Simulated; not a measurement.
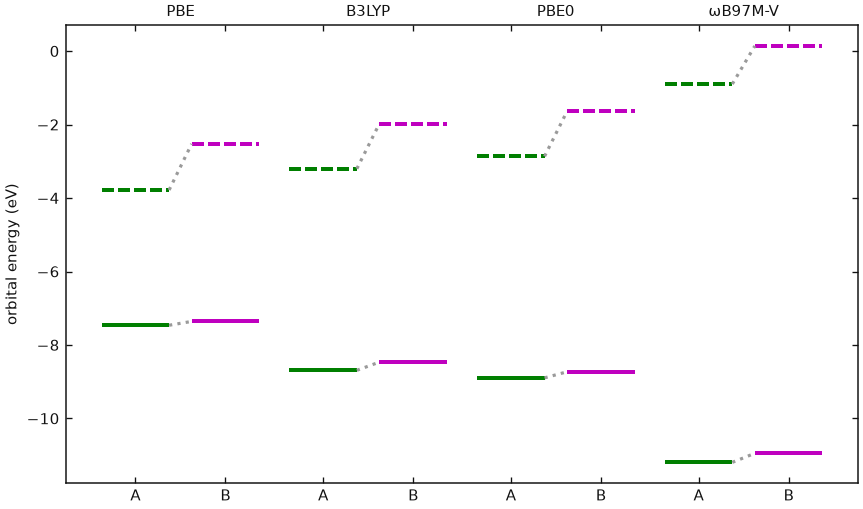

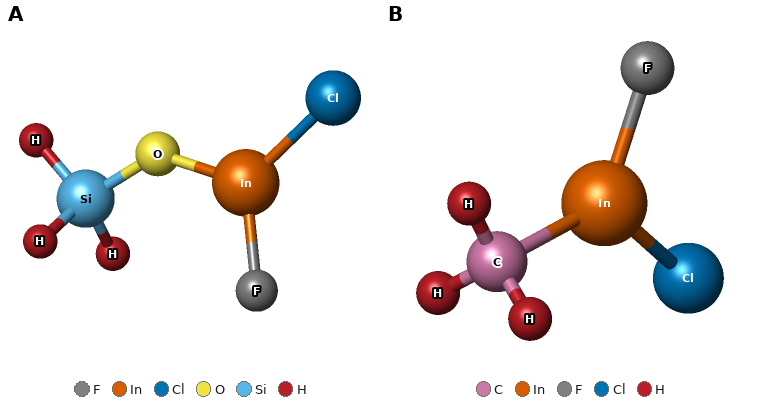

One change: A, InSiH₃OClF (SMILES [F][In]([Cl])[O][SiH3]), becomes B, CH₃ClFIn (SMILES [CH3][In]([F])[Cl]). SiH₃O (bound through O) on In is replaced by CH₃. HOMO (solid) and LUMO (dashed) computed in def2-TZVPP at PBE0-D4/def2-TZVP geometries, both minima by their frequencies, gas phase. Empty levels above zero depend strongly on the basis.

> What does the change do to HOMO and LUMO?

PBE: the HOMO rises by 0.10 eV, the LUMO rises by 1.25 eV, and the separation goes from 3.68 to 4.83 eV. B3LYP: the HOMO rises by 0.22 eV, the LUMO rises by 1.23 eV, and the separation goes from 5.49 to 6.49 eV. PBE0: the HOMO rises by 0.17 eV, the LUMO rises by 1.23 eV, and the separation goes from 6.03 to 7.09 eV. ωB97M-V: the HOMO rises by 0.25 eV, the LUMO rises by 1.04 eV, and the separation goes from 10.30 to 11.09 eV.

> Do the functionals agree on the effect?

They agree on the direction for both levels; the HOMO shift lies between 0.10 and 0.25 eV and the LUMO shift between 1.04 and 1.25 eV, while the separations themselves differ by up to 6.6 eV between functionals.

Known limits of this run: core potentials past krypton; spin-orbit coupling is left out, and with In it can shift these values; one conformer of each flexible molecule.
